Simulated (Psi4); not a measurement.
**Energy and gradient calculation of GeH2Cl (charge +1)**

GeH2Cl, charge +1, set up with ZAPT2/LANL2DZ, RHF (Psi4 1.11).

The geometry is that of the parent species in another charge or spin state. The geometry comes from this level: PBE0-D4/def2-TZVP.

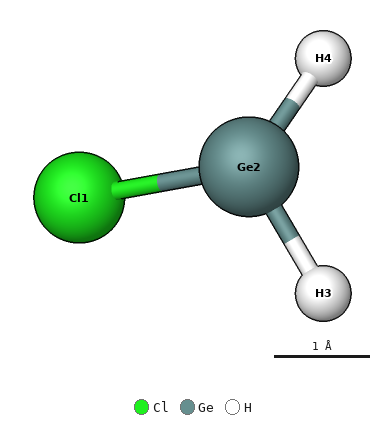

Fig. 1: The input geometry (ball-and-stick view, seen at a tilt; atoms are numbered from 1 in the order of the input). Sticks mark near contacts.

**What the run reported**

- outcome: refused by the program
- hardware: 1 thread of Intel Xeon @ 2.50GHz (Skylake/Cascade Lake), 64 GiB of memory available, shared host

**What went wrong**

The program refused the input: “PsiException: Using `energy('zapt2')` instead of `energy('mp2')` is obsolete as of 1.7. Replace method ZAPT with method MP for RHF reference. DETCI is orders-of-magnitude inefficient for perturbation theory.”

**Input (input.in)**
```
memory 1600 MB

molecule mol {
  1 1
  Cl    -1.562900     0.305200     0.993500
  Ge     0.106700    -0.451100    -0.141600
  H      0.072700     0.259600    -1.514200
  H      1.383400    -0.113700     0.662300
  units angstrom
  symmetry c1
}

set basis LANL2DZ
set scf_type pk

e, wfn = gradient('zapt2', return_wfn=True)
print_variables()
```

Launched with:
```bash
psi4 -i input.in -o input.out -n 1
```

**The program's output**
```
Psi4 1.11 release

         ----------------------------------------------------------
                                   FINDIF
         ----------------------------------------------------------

  Using finite-differences of energies to determine gradients.
    Generating geometries for use with 3-point formula.
    Displacement size will be 5.00e-03.
    Number of atoms is 4.
    Number of symmetric SALCs is 6.
    Translations projected? 1. Rotations projected? 1.
    Number of geometries (including reference) is 13.
 13 displacements needed ...

  //>>>>>>>>>>>>>>>>>>>>>>>>>>>>>>>>>>>//
  //    FiniteDifference Computations  //
  //<<<<<<<<<<<<<<<<<<<<<<<<<<<<<<<<<<<//
```

Run time: the Psi4 run behind this (4 atoms in its input) lasted 4.2 s of wall time on one thread of Intel Xeon Platinum 8259CL (Skylake/Cascade Lake). The machine was shared with other jobs.
